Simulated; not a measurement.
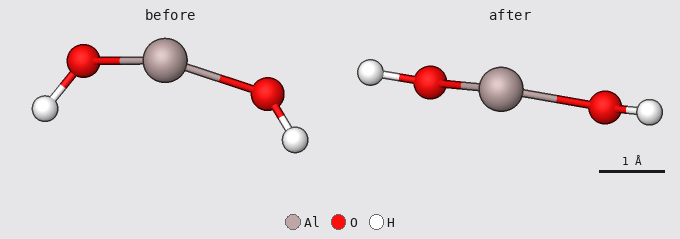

The structure of AlH2O2 (multiplicity 2) before (left) and after (right) a relaxation, at one scale.

A ball-and-stick model, seen at a tilt.

It is one of the separated products of a reaction.

Computed with UKS PBE0-D4/def2-TZVP. (force threshold 0.005 eV/Å; at most 200 steps)

Summarise the run.

After 9 accepted moves (10 points after the start) the energy has fallen by 6.24 kcal/mol. Largest force component: 1.1 eV/Å at the start, 0.0025 eV/Å at the end. The line search rejected the trial step at point 2 of the run, counted from 0. The atom that moves furthest after the best rigid fit is an H atom (0.61 Å). By element the largest moves are H 0.61 Å, Al 0.46 Å, O 0.37 Å. Among the contacts that change: Al–O 1.766 → 1.698 Å, Al–O 1.732 → 1.698 Å. Among the angles between lasting bonds that change: O–Al–O 119.8° → 116.4°, Al–O–H 119.2° → 122.4°. Among other motions, groups turn about Al–O by about 85°, Al–O by about 55°.

Run time: the PBE0-D4/def2-TZVP relaxation behind this (5 atoms in its input) took 8.5 s on 4 threads of AMD EPYC 7R13. Launch command: `dft run in.yaml --threads 4 --pin off --events-out ev --progress --plain --max-ram 46080MiB --backend cpu`. The host was shared with other jobs. The program was a development build.
